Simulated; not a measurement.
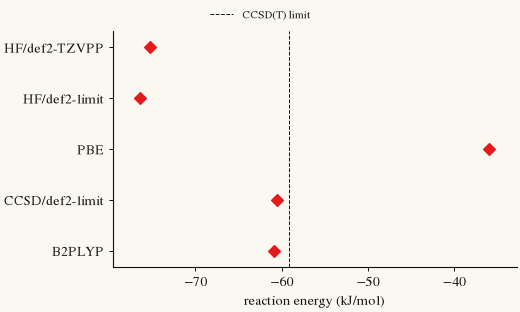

Electronic reaction energy of Si₂H₆O (O[SiH2][SiH3]) + AlNH₄O ([NH2][AlH][OH]) → AlSiNH₆O ([OH][AlH][NH][SiH3]) + SiH₄O (O[SiH3]) (SMILES in brackets) at several levels (functionals in def2-TZVPP unless a basis is named), isolated molecules at PBE0-D4 triple-zeta geometries, minima by their frequencies, no zero-point or thermal terms. The line is frozen-core CCSD(T) at the basis limit (MP2 extrapolated from triple and quadruple zeta, plus CCSD(T) less MP2 in a smaller set). B2PLYP holds a correlation term that converges slowly with the basis, so part of the distance to the limit is basis error. No dispersion term is added to B2PLYP.

> What range do the values span, the line included?

From −76.4 kJ/mol (HF/def2-limit) to −36.0 kJ/mol (PBE).

> Give the values.

| level | kJ/mol | less CCSD(T) limit |
| --- | --- | --- |
| HF/def2-TZVPP | −75.3 | −16.2 |
| HF/def2-limit | −76.4 | −17.3 |
| PBE | −36.0 | 23.1 |
| CCSD/def2-limit | −60.6 | −1.5 |
| B2PLYP | −60.9 | −1.8 |
| CCSD(T) limit | −59.1 | 0.0 |

Caveats: one conformer of each flexible molecule.
